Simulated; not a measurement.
## NbSi2P4 bilayer (AA') in a perpendicular field

Aim: how the NbSi2P4 bilayer (AA') screens a field along its normal, and what the field does to its bands. A positive field points along +c.

Program: an electronic-structure code. Level of theory: plane-wave DFT, PBE-D3(BJ), built-in PAW. Results are calculated unless marked as measured.

## (1) The structure

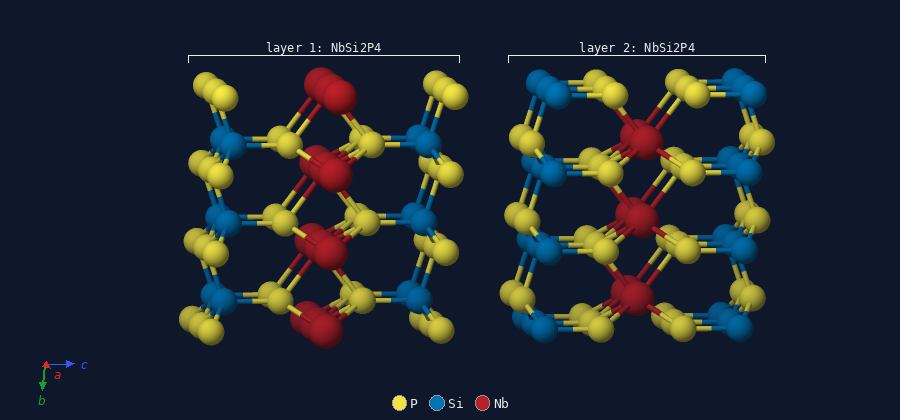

The starting structure, seen from the side, with the c axis across the page (phosphorus yellow, silicon blue, niobium red). 2×3×1 cells are drawn. Bonds to atoms that aren't drawn are left out. Some periodic images of atoms are drawn too.

The cell holds 14 atoms: 8 P, 4 Si and 2 Nb. Cell: a = 3.480 Å, b = 3.480 Å, c = 71.642 Å, α = 90.0°, β = 90.0°, γ = 120.0°. Regions: layer 1: NbSi2P4, 7 atoms (4 P, 2 Si and 1 Nb); layer 2: NbSi2P4, 7 atoms (4 P, 2 Si and 1 Nb). Vacuum lies along c.

## (2) Relaxing the slab

The starting cell is a guess, so the in-plane lattice and the atoms are relaxed first, with the slab cut off from its images along the normal.

The input, input.yaml:

```yaml
crystal:
  lattice:
    - [3.48, 0.0, 0.0]
    - [-1.74, 3.0137684052, 0.0]
    - [0.0, 0.0, 71.6416399219]
  atoms:
    - { symbol: P, position: [0.0, 0.0, 0.3580320052] }
    - { symbol: Si, position: [0.3333333333, 0.6666666667, 0.367027301] }
    - { symbol: P, position: [0.3333333333, 0.6666666667, 0.3964794465] }
    - { symbol: Nb, position: [0.0, 0.0, 0.4178493124], spin: 1.0 }
    - { symbol: P, position: [0.3333333333, 0.6666666667, 0.4392191784] }
    - { symbol: Si, position: [0.3333333333, 0.6666666667, 0.4686713238] }
    - { symbol: P, position: [0.0, 0.0, 0.4776666196] }
    - { symbol: P, position: [0.3333333333, 0.6666666667, 0.5223333804] }
    - { symbol: Si, position: [0.0, 0.0, 0.5313286762] }
    - { symbol: P, position: [0.0, 0.0, 0.5607808216] }
    - { symbol: Nb, position: [0.3333333333, 0.6666666667, 0.5821506876], spin: -1.0 }
    - { symbol: P, position: [0.0, 0.0, 0.6035205535] }
    - { symbol: Si, position: [0.0, 0.0, 0.632972699] }
    - { symbol: P, position: [0.3333333333, 0.6666666667, 0.6419679948] }
  periodic: [true, true, false]
magnetization:
  spin_polarized: true
kpoints:
  mp_grid: { grid: [12, 12, 1] }
hamiltonian:
  xc: pbe
  dispersion: d3bj
scf:
  occupations: { method: fermi_dirac, width: 0.05 }
  convergence: { dr2_threshold: 1.0e-09 }
relax:
  f_tol: 0.004
  max_steps: 90
  cell: {}
output:
  write_potential: true
  write_density: true
  volumetric_format: npy
```

Launch:

```console
> dft run input.yaml --threads 4 --pin off --max-ram 12288MiB --backend cpu --events-out ev --progress --plain --runs-dir out
```

Numbers of over 12 decimals in the logs are rounded to 6 here.

The program printed:

```text
Warning: relax.cell: scf.convergence.dr2_threshold = 1e-9 eV is looser than the 1.52072237296e-10 eV advised for a relaxation that steers and ends on the stress (1e-10 eV for each atom of the cell: 14, times the square of relax.cell.stress_2d_tol = 0.05 N/m over 30.3 Å (the atoms' height at the walk's start and 5 Å past either face), 1.648e-2 GPa, over a crystal's default 0.05). What an SCF threshold leaves in a stress goes as its square root, and in the free energy as the threshold itself, and one threshold admits the most on a small cell: [figures from the program's tests cut] Set scf.convergence.dr2_threshold to 1.52072237296e-10 eV or tighter. [rest of the remark cut]
Engine: dft, x86_64-unknown-linux-gnu
Pseudopotentials: kind: paw
Pseudopotential: P, paw, valence charge 5, recommended cutoff 420 eV (normal), P.paw
Pseudopotential: Si, paw, valence charge 4, recommended cutoff 420 eV (normal), Si.paw
Pseudopotential: Nb, paw, valence charge 13, recommended cutoff 420 eV (normal), Nb.paw
Functional definition: PBE
  parameter kappa = 0.804
  parameter beta = 0.066725
  exchange = pbe_x(kappa = kappa, mu = beta*pi^2/3)
  correlation = pbe_c(beta = beta)
Crystal: 14 atoms, lattice volume = 751.371 Å³
Basis set: ecut = 420 eV, 14609 PW (Γ), exchange–correlation on 48×48×960 points (8 copies of the dense FFT grid, shifted against one another)
Bands: 56, of which v1, the nominal top of the filled ones, is band 41 counted from 1 (40 counted from 0)
Symmetry: 6 space group operations
Space group: P3m1 (ITA 156), of the structure as read, at distance tolerance 9.1e-5 Å
Magnetic group: BNS 164.87 (UNI 1317), of the structure as read, at distance tolerance 9.1e-5 Å
k-points: 19 of 144 (time reversal used)
Non-local potential: P, projectors of the file, l = 0: 2, l = 1: 2, l = 2: 2
Non-local potential: Si, projectors of the file, l = 0: 2, l = 1: 2, l = 2: 2
Non-local potential: Nb, projectors of the file, l = 0: 3, l = 1: 2, l = 2: 2, l = 3: 1
PAW form: soft (Blöchl's): semilocal exchange-correlation on the pseudo side does not see the compensation charge
PAW one-centre angular grid: P, 110 points (default); XC on 64 Gauss nodes
PAW one-centre angular grid: Si, 110 points (default); XC on 64 Gauss nodes
PAW one-centre angular grid: Nb, 590 points (default); XC on 64 Gauss nodes
Initial density: superposition of atomic densities (neutral atoms: chi_scale 0, normalization atom)
Starting moments: Σ|m| = 2 μB on 2 of 14 sites
Starting magnetic order: antiferromagnet; an inversion exchanges its spin sublattices: spin-degenerate at every k-point
Initial wavefunctions: pseudopotential atomic-orbital guess
Functional: x = pbe(κ = 0.804, μ = 0.219515), c = pbe(β = 0.066725)
SCF iter   1: F=—  HF=-17702.859540 eV  |F-HF|=—  |Δ(HF+E_count)|=         —  Δρ=1.88e-2 (↑1.88e-2 ↓1.88e-2)  dr2=1.46e1  dr2_m=7.02e-2  M=0.000 μB ∫|m|=1.481 μB  β_m=0.30  ethr=3.10e-3  ⟨swp⟩=13.5  Hψ=16751  notcnv=0  defer=108
Mixer restart at iter 1: flushing history
preconditioner: auto → LDOS  [metal: Δε(μ)=0.047 eV  Ē_g=8.612 eV  σ=0.050 eV  W_gap=0.23  n_scr=42 (ndim 8)  ℏωp=11.0 eV  f_vac=0.656  D(μ)=4.42/eV (n_scr^D=22)]
spin=Collinear: LDOS preconditioning applied to the charge; magnetization (m = ρ↑ − ρ↓) channel mixes plain (no charge-response kernel on spin).
SCF iter   2: F=—  HF=-17700.540555 eV  |F-HF|=—  |Δ(HF+E_count)|=    2.32e0  Δρ=1.19e-2 (↑1.19e-2 ↓1.19e-2)  dr2=4.68e0  dr2_m=3.69e-2  M=0.000 μB ∫|m|=1.397 μB  β_m=0.50  ethr=3.10e-3  ⟨swp⟩=4.4  Hψ=5115  notcnv=0  defer=284
SCF iter   3: F=—  HF=-17699.763937 eV  |F-HF|=—  |Δ(HF+E_count)|=   7.77e-1  Δρ=2.99e-3 (↑2.99e-3 ↓2.99e-3)  dr2=1.30e-1  dr2_m=8.84e-3  M=0.000 μB ∫|m|=1.144 μB  β_m=0.61  ethr=3.10e-3  ⟨swp⟩=3.5  Hψ=4620  notcnv=0  defer=284
SCF iter   4: F=—  HF=-17699.847722 eV  |F-HF|=—  |Δ(HF+E_count)|=         —  Δρ=1.80e-3 (↑1.80e-3 ↓1.80e-3)  dr2=1.39e-2  dr2_m=2.01e-2  M=-0.000 μB ∫|m|=0.664 μB  β_m=0.61  ethr=1.59e-4  ⟨swp⟩=4.9  Hψ=5561  notcnv=0  defer=218
SCF iter   5: F=—  HF=-17699.852279 eV  |F-HF|=—  |Δ(HF+E_count)|=   4.56e-3  Δρ=1.06e-3 (↑1.06e-3 ↓1.06e-3)  dr2=1.47e-3  dr2_m=7.60e-3  M=-0.000 μB ∫|m|=0.509 μB  β_m=0.81  ethr=1.70e-5  ⟨swp⟩=3.4  Hψ=4987  notcnv=0  defer=218
SCF iter   6: F=—  HF=-17699.858423 eV  |F-HF|=—  |Δ(HF+E_count)|=   6.14e-3  Δρ=5.95e-4 (↑5.94e-4 ↓5.95e-4)  dr2=4.89e-3  dr2_m=2.19e-3  M=-0.000 μB ∫|m|=0.324 μB  β_m=0.81  ethr=1.79e-6  ⟨swp⟩=4.0  Hψ=5633  notcnv=0  defer=218
SCF iter   7: F=—  HF=-17699.859957 eV  |F-HF|=—  |Δ(HF+E_count)|=   1.53e-3  Δρ=2.43e-4 (↑2.43e-4 ↓2.43e-4)  dr2=8.09e-5  dr2_m=3.95e-4  M=-0.000 μB ∫|m|=0.160 μB  β_m=0.90  ethr=1.79e-6  ⟨swp⟩=3.1  Hψ=4526  notcnv=0  defer=218
SCF iter   8: F=—  HF=-17699.860825 eV  |F-HF|=—  |Δ(HF+E_count)|=   8.68e-4  Δρ=7.98e-5 (↑7.96e-5 ↓7.98e-5)  dr2=1.35e-4  dr2_m=3.55e-5  M=-0.000 μB ∫|m|=0.049 μB  β_m=0.81  ethr=9.87e-8  ⟨swp⟩=4.9  Hψ=6753  notcnv=0  defer=218
SCF iter   9: F=—  HF=-17699.860882 eV  |F-HF|=—  |Δ(HF+E_count)|=   5.69e-5  Δρ=2.49e-5 (↑2.47e-5 ↓2.49e-5)  dr2=1.26e-5  dr2_m=2.81e-6  M=-0.000 μB ∫|m|=0.011 μB  β_m=0.83  ethr=9.87e-8  ⟨swp⟩=3.0  Hψ=4526  notcnv=0  defer=218
SCF iter  10: F=—  HF=-17699.861025 eV  |F-HF|=—  |Δ(HF+E_count)|=   1.43e-4  Δρ=8.84e-6 (↑8.75e-6 ↓8.84e-6)  dr2=6.92e-7  dr2_m=4.19e-7  M=-0.000 μB ∫|m|=0.004 μB  β_m=0.88  ethr=1.53e-8  ⟨swp⟩=3.3  Hψ=4979  notcnv=0  defer=218
SCF iter  11: F=—  HF=-17699.861027 eV  |F-HF|=—  |Δ(HF+E_count)|=   1.68e-6  Δρ=2.57e-6 (↑2.57e-6 ↓2.38e-6)  dr2=6.72e-8  dr2_m=3.27e-8  M=-0.000 μB ∫|m|=0.001 μB  β_m=0.89  ethr=8.44e-10  ⟨swp⟩=3.2  Hψ=4984  notcnv=0  defer=218
SCF iter  12: F=—  HF=-17699.861027 eV  |F-HF|=—  |Δ(HF+E_count)|=   1.16e-7  Δρ=8.26e-7 (↑8.10e-7 ↓8.26e-7)  dr2=1.27e-8  dr2_m=2.66e-9  M=-0.000 μB ∫|m|=0.000 μB  β_m=0.83  ethr=8.19e-11  ⟨swp⟩=3.2  Hψ=4723  notcnv=0  defer=218
SCF iter  13: F=—  HF=-17699.861027 eV  |F-HF|=—  |Δ(HF+E_count)|=   1.21e-8  Δρ=2.95e-7 (↑2.95e-7 ↓2.94e-7)  dr2=1.24e-9  dr2_m=3.97e-10  M=-0.000 μB ∫|m|=0.000 μB  β_m=0.81  ethr=1.55e-11  ⟨swp⟩=2.9  Hψ=4446  notcnv=0  defer=218
SCF iter  14: F=-17699.861027 eV  HF=-17699.861027 eV  |F-HF|=1.81e-9  |Δ(HF+E_count)|=   6.66e-9  Δρ=6.72e-8 (↑6.59e-8 ↓6.72e-8)  dr2=1.43e-10  dr2_m=1.84e-11  M=-0.000 μB ∫|m|=0.000 μB  ethr=1.22e-12  ⟨swp⟩=8.6  Hψ=17338  notcnv=0
[...]
SCF iter   2: F=—  HF=-17703.236033 eV  |F-HF|=—  |Δ(HF+E_count)|=   1.16e-4  Δρ=4.60e-7 (↑4.53e-7 ↓4.60e-7)  dr2=1.60e-8  dr2_m=1.80e-11  M=-0.000 μB ∫|m|=0.000 μB  β_m=0.30  ethr=1.54e-11  ⟨swp⟩=6.1  Hψ=8850  notcnv=0
SCF iter   3: F=—  HF=-17703.236033 eV  |F-HF|=—  |Δ(HF+E_count)|=  1.38e-10  Δρ=2.51e-7 (↑2.46e-7 ↓2.51e-7)  dr2=2.54e-9  dr2_m=1.83e-11  M=-0.000 μB ∫|m|=0.000 μB  β_m=0.33  ethr=1.54e-11  ⟨swp⟩=2.1  Hψ=2782  notcnv=0
iter 4 met the thresholds in force, and the SCF goes on: an eigenvalue changes by 0.09 meV, over its tolerance of 0.05 meV (output.eigenvalues, Limitations)
SCF iter   4: F=-17703.236033 eV  HF=-17703.236033 eV  |F-HF|=2.74e-9  |Δ(HF+E_count)|=  8.40e-10  Δρ=1.41e-7 (↑1.41e-7 ↓1.41e-7)  dr2=4.56e-10  dr2_m=7.41e-12  M=-0.000 μB ∫|m|=0.000 μB  β_m=0.67  ethr=1.22e-12  ⟨swp⟩=18.4  Hψ=19997  notcnv=0
SCF iter   5: F=-17703.236033 eV  HF=-17703.236033 eV  |F-HF|=7.49e-10  |Δ(HF+E_count)|=   1.55e-9  Δρ=3.71e-8 (↑3.41e-8 ↓3.71e-8)  dr2=5.70e-11  dr2_m=2.35e-12  M=-0.000 μB ∫|m|=0.000 μB  ethr=1.00e-12  ⟨swp⟩=7.8  Hψ=14408  notcnv=0
the starting moments were not kept: the SCF closed with an absolute magnetisation of 1.9e-5 μB, where they sum to 2 μB in size (2 sites). That is at most 0.1 of that sum. Measured as dr2_m measures the in/out step, that magnetisation stands 2.4e-11 eV from none, at or under the dr2_threshold of 1.0e-9 eV: it is no larger than a step whose dr2_m would equal this threshold.
SCF 9 converged in 5 iterations: F = -17703.236033 eV  dr2 = 5.70e-11
relax step   9: F+E_penalty+E_count = -17703.23603294 eV  Δ(F+E_penalty+E_count) = +2.272e-5 eV  max|allowed force component| = 1.329e-3 eV/Å  Δτ_max = 0.0000 Å  P = -0.017 N/m  Ω = 750.864 Å³  fix = [c, alpha, beta]  reactions: c -0.000 N/m  stress off target by 1.72e-2 N/m on what of the cell is left free  SCF on the basis re-selected at this cell (its energy is not comparable with the rows above)  (5 SCF iters)
basis re-selected at this cell: Δ(F+E_penalty+E_count) = +2.272e-5 eV, ΔP = -0.005 N/m vs the last step (what re-selecting the basis moved, of the pressure what is left beyond the Pulay correction that the steps carried, after the strain that the cell walked since its last selection, with what the two solves' SCF thresholds leave and, on support functions, any second-order correction that the steps lacked; it is no m [...]
WARN: The output density's exchange-correlation potential varies sharply where the density is thin. Do not read a vacuum level from v_tot or v_xc, or from such a field of the output density. On a cell that repeats whose density bears no net charge and no dipole along the vacuum's axis use v_es (v_loc + v_h of the components); under efield.dipole_correction with no amplitude use v_es + v_field, which holds any externa [...]
SCF converged after 5 iterations
an eigenvalue changed by more than its tolerance at an iteration that met the thresholds in force, so the SCF went on 1 time: the last check found none over its tolerance
Magnetization: -0.0000 μB (41.0000 up, 41.0000 down)
Absolute magnetization: 0.0000 μB (∫|ρ↑−ρ↓|, with the PAW one-centre terms)
Spin contamination: 0.0000 ħ² per cell (⟨S²⟩ above its minimum at these occupations)
Per-site moments (μB) at R_I (Å): [(-9.092232507822569e-8, 0.928508), (-1.1908317521994864e-7, 0.922097), (8.58507183094121e-9, 0.922097), (-4.418099521619696e-6, 1.031288), (5.2245392218452624e-8, 0.921535), (-1.0945996631813371e-7, 0.921535), (-6.88795893680097e-8, 0.928274), (4.29584198558553e-8, 0.928274), (1.4407416394210433e-7, 0.921535), (-6.289004823207308e-8, 0.921535), (4.409132853597661e-6, 1.031288), (-2.3907447354127462e-8, 0.922097), (1.5091223499700918e-7, 0.922097), (7.166386168665516e-8, 0.928508)]
Free energy (F): -17703.236033 eV
Harris-Foulkes:  -17703.236033 eV  (|F-HF|=7.49e-10)
Internal energy: -17703.189392 eV  (E = F + TS)
E sigma→0 (E₀):  -17703.212712 eV
Entropy (-TS):   -0.046641 eV (-3.332 meV/atom)
Fermi energy:    -5.509488 eV
--- Per-component energies (eV) ---
  E_band       = -1368.054202
  E_kinetic    = 1523.427989
  E_local      = -582109.950475  (includes V_loc(G=0)·N_el)
  E_nonlocal   = 612.921773
  E_hartree    = 289997.623995
  E_xc         = -1068.464097
  E_vxc        = -1105.128292  (∫ρ·V_xc dr)
  E_paw        = -12752.523377  (= ΣΔE_a)
  E_vpaw       = -284.573921  (= ΣTr[D̂ρ^β])
  E_aug_tail   = 0.000065  (compensation charges beyond the density's cutoff)
  E_ewald      = 286099.132496
  E_disp       = -5.357760  (pairwise vdW)
  E_smearing   = -0.046641  (= −TS)
  E_closure    = -0.000000  (closes the sum)
  Σ components = -17703.236033   (vs F -17703.236033, Δ=0.00e0)
--- Forces (eV/Å), atoms counted from 1 ---
  atom   1  P      0.00000000     0.00000000    -0.00132856
  atom   2  Si     0.00000000    -0.00000000     0.00091873
  atom   3  P      0.00000000     0.00000000     0.00084402
  atom   4  Nb    -0.00000000     0.00000000    -0.00020585
  atom   5  P     -0.00000000     0.00000000    -0.00074003
  atom   6  Si     0.00000000    -0.00000000    -0.00085615
  atom   7  P     -0.00000000     0.00000000     0.00070347
  atom   8  P      0.00000000    -0.00000000    -0.00070337
  atom   9  Si     0.00000000     0.00000000     0.00085640
  atom  10  P      0.00000000    -0.00000000     0.00074010
  atom  11  Nb     0.00000000    -0.00000000     0.00020566
  atom  12  P      0.00000000    -0.00000000    -0.00084468
  atom  13  Si     0.00000000     0.00000000    -0.00091861
  atom  14  P      0.00000000    -0.00000000     0.00132899
  max |Σ_I F_I| component: 1.04e-7 eV/Å
--- 2D stress c σ (N/m, compression-positive) ---
       -0.017188      -0.000000      -0.000000
       -0.000000      -0.017188       0.000000
       -0.000000       0.000000      -0.000000
  P = ½ c Tr σ = -0.0172 N/m
--- Band table (eV; the first three rows and the last of 38) ---
  k-point 0 ↑: bands = [... 37 lower, -5.8994, -5.8851, -5.8851, -5.3169, -4.8909, -2.6238, -2.6238, -2.5907, ... 11 higher]
  k-point 1 ↑: bands = [... 37 lower, -6.0236, -5.9765, -5.8834, -5.2785, -4.9684, -2.8500, -2.7379, -2.6965, ... 11 higher]
  k-point 2 ↑: bands = [... 37 lower, -6.3523, -6.2697, -6.0721, -5.3717, -5.2626, -3.3052, -3.0876, -3.0821, ... 11 higher]
  k-point 18 ↓: bands = [... 37 lower, -6.9165, -6.1428, -6.1428, -4.8074, -4.7467, -3.8384, -3.5070, -3.5070, ... 11 higher]
  the weakly bound empty levels are not read free of the cell's end (no_gap_told)
--- Relaxed structure (8 steps of the walk, 8 accepted, 1 SCFs on fresh bases) ---
  F+E_penalty+E_count = -17703.23603294 eV   max|allowed force component| = 1.329e-3 eV/Å   (the final SCF, on the basis selected at the relaxed cell)
  cell:  # Å, volume = 750.8638 Å³
    - [3.478824, 0, 0]
    - [-1.739412, 3.012750, 0]
    - [0, 0, 71.6416399219]
  atoms:
    - { symbol: P, position: [-4.8134565711486226e-18, -4.663434729754619e-17, 0.347089] }
    - { symbol: Si, position: [0.333333, 0.666667, 0.361273] }
    - { symbol: P, position: [0.333333, 0.666667, 0.392475] }
    - { symbol: Nb, position: [-1.9741782398781505e-18, -4.0955790635005244e-17, 0.413361] }
    - { symbol: P, position: [0.333333, 0.666667, 0.434142] }
    - { symbol: Si, position: [0.333333, 0.666667, 0.465325] }
    - { symbol: P, position: [8.027379216224901e-19, -3.540195831200396e-17, 0.479492] }
    - { symbol: P, position: [0.333333, 0.666667, 0.520508] }
    - { symbol: Si, position: [1.4719030575816375e-18, -3.406362804008567e-17, 0.534675] }
    - { symbol: P, position: [2.2333786867330287e-18, -3.25406767817829e-17, 0.565858] }
    - { symbol: Nb, position: [0.333333, 0.666667, 0.586639] }
    - { symbol: P, position: [1.761268310067104e-18, -3.348489753511475e-17, 0.607525] }
    - { symbol: Si, position: [2.5311083913887462e-18, -3.194521737247145e-17, 0.638727] }
    - { symbol: P, position: [0.333333, 0.666667, 0.652911] }
```

Wall time 5 min (4 threads of Intel Xeon 6975P-C (Granite Rapids), shared host); peak memory 2.2 GiB.

Step by step:

```
step  energy less that of the first step (eV)  largest force component (eV/Å)  volume (Å³)
   1                                   0.0000                          3.5113       751.37
   2                                  -2.7068                          1.5735       756.38
   3                                  -3.2024                          0.4497       753.33
   4                                  -3.3357                          0.1408       755.43
   5                                  -3.3698                          0.0432       752.20
   6                                  -3.3736                          0.1522       751.31
   7                                  -3.3750                          0.0137       750.71
   8                                  -3.3750                          0.0013       750.86
  9*                                  -3.3750                          0.0013       750.86
```

Relaxation steps marked * repeat the geometry before them on a plane-wave basis chosen anew for their cell, so energy and pressure can jump there.

The run keeps the 6 symmetry operations that it works with, so distortions that break them were not tested.

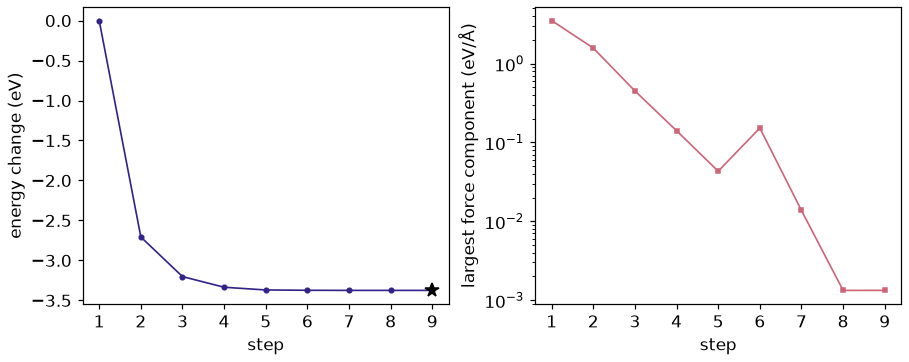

Energy and largest force along the relaxation. Stars mark steps on a basis chosen anew.

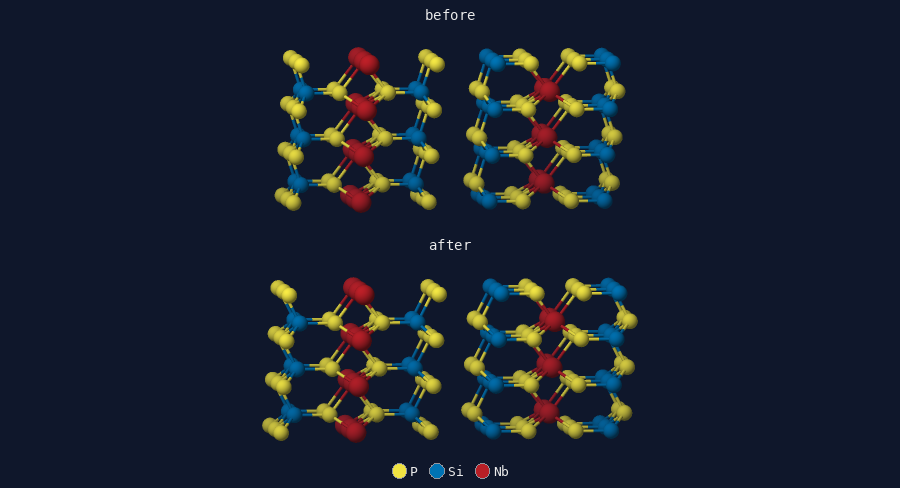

The structure before and after the relaxation, drawn at the same scale. Bonds to atoms that aren't drawn are left out.

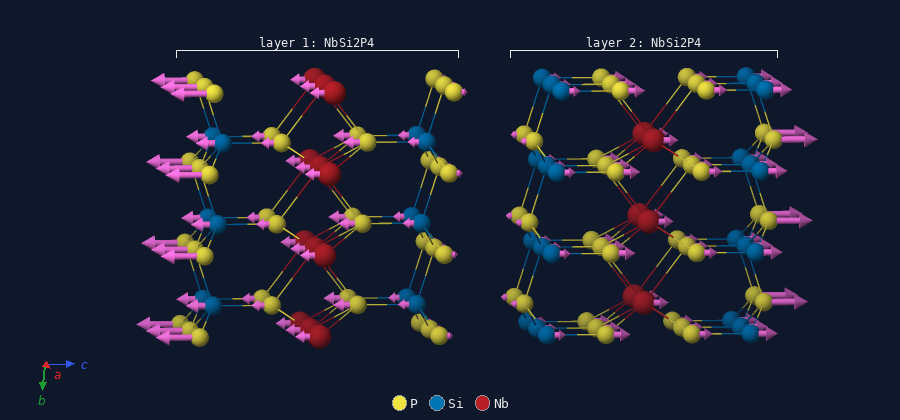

Displacements in the relaxation, exaggerated, measured against the changing cell; the longest in the cell stands for 0.78 Å. Bonds to atoms that aren't drawn are left out. 2×3×1 cells are drawn. Some periodic images of atoms are drawn too.

```
cell as run  before  after  change
      a (Å)   3.480  3.479  -0.0 %
      b (Å)   3.480  3.479  -0.0 %
```

The atoms that moved most (Å, along periodic axes as changes of fractional coordinates times the final cell, across vacuum about the mean position):

| atom | dx | dy | dz | length |
| --- | --- | --- | --- | --- |
| P1 | 0.000 | 0.000 | -0.784 | 0.784 |
| P14 | 0.000 | 0.000 | 0.784 | 0.784 |
| Si2 | 0.000 | 0.000 | -0.412 | 0.412 |
| Si13 | 0.000 | 0.000 | 0.412 | 0.412 |
| P10 | 0.000 | 0.000 | 0.364 | 0.364 |
| P5 | 0.000 | 0.000 | -0.364 | 0.364 |
| Nb11 | 0.000 | 0.000 | 0.322 | 0.322 |
| Nb4 | 0.000 | 0.000 | -0.322 | 0.322 |

Numbers from this step:

| Item | Value |
| --- | --- |
| energy at zero smearing | -17703.2127 eV |

The lattice constant a goes from 3.480 to 3.479 Å.

[end of part 1 of 4]

[Logs are printed without paths, hosts, clocks, repeated set-up lines and the standing remarks that a program may print on its own settings, such as how far it seeks lower states.]

[Hosts, paths, dates, database ids (printed as entryN), source tags and the programs' standing remarks are cut or masked in the printed files.]

[Maps of the electrostatic potential energy from the program leave out the sawtooth potential of an applied field or a dipole correction, so their vacuum need not be flat; planar profiles and work functions include it.]
